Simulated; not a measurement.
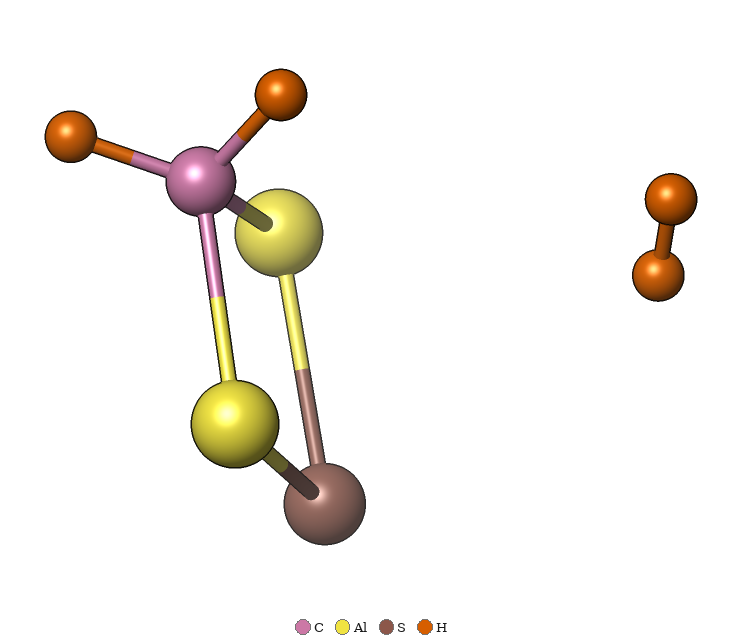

The geometry was computed by an optimisation with PBE0-D4/def2-TZVP. No frequency run is at hand to confirm it as a minimum. Properties computed with RKS PBE-D4/def2-TZVPP.

**Estimate the dispersion correction.**

−19.2 kJ/mol.

The PBE-D4/def2-TZVPP run behind this (8 atoms in its input) took 3.2 s (wall time) on 2 threads of Arm Neoverse V1. The host was shared, and the program was a development build.
